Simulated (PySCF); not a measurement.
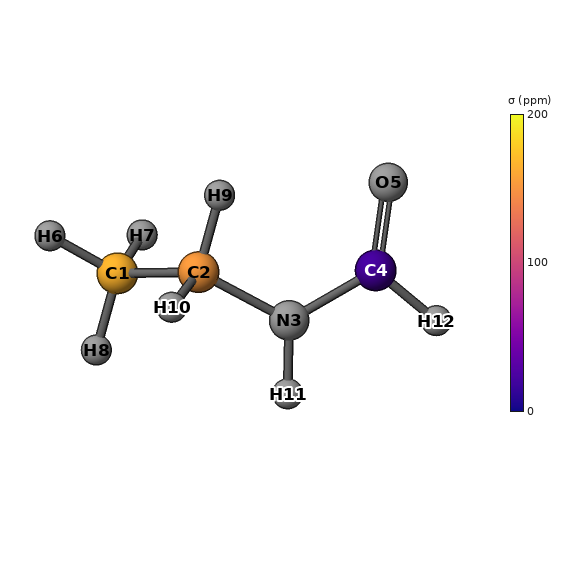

Atoms are coloured by their isotropic NMR shieldings (C only, the others grey). The geometry was computed by an optimisation with PBE0-D3(BJ)/def2-SVP. No frequency run is at hand to confirm it as a minimum. Method: GIAO PBE0/pcSseg-1 NMR shielding, non-relativistic, IEF-PCM cyclohexane (PySCF 2.14.0).

List the isotropic NMR shieldings of the C atoms.

| atom | σ (ppm) |
| --- | --- |
| C1 | 166.6 |
| C2 | 153.0 |
| C4 | 23.3 |

Run time: the PBE0/pcSseg-1 NMR shielding run behind this (12 atoms in its input) took 19 s (wall time) on one thread (processor not recorded).
